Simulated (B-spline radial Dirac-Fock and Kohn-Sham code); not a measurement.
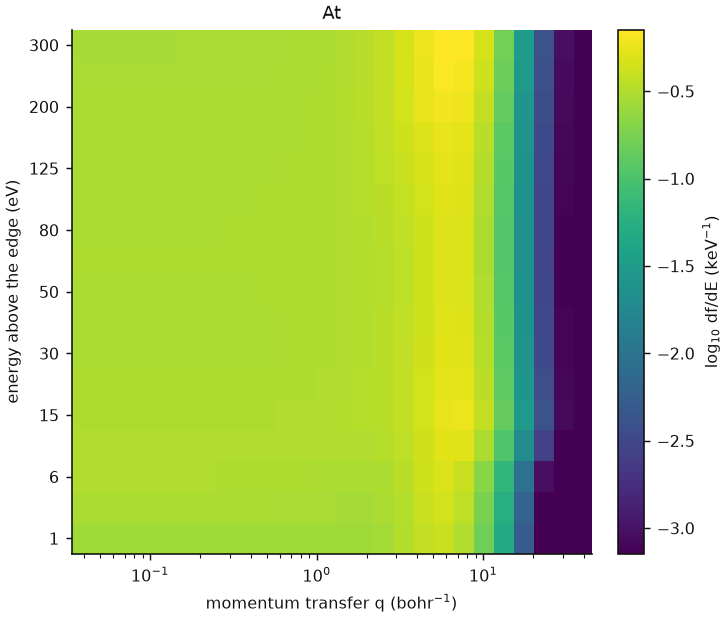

The generalised oscillator strength of one subshell against momentum transfer and energy above the edge (a Bethe surface; one row an energy, not to scale). System: neutral astatine, N2 (4p1/2) edge at 886.0 eV. The calculation used first Born approximation, a Dirac–Hartree–Slater potential with a Latter tail, continuum alone (no white lines) (a B-spline radial code).

What is the optical limit 300 eV above the edge?

Answer. 0.284 keV⁻¹.

Is there a maximum at finite q at 300 eV above the edge?

Answer. Yes, 0.712 keV⁻¹ near q = 5.8 bohr⁻¹.
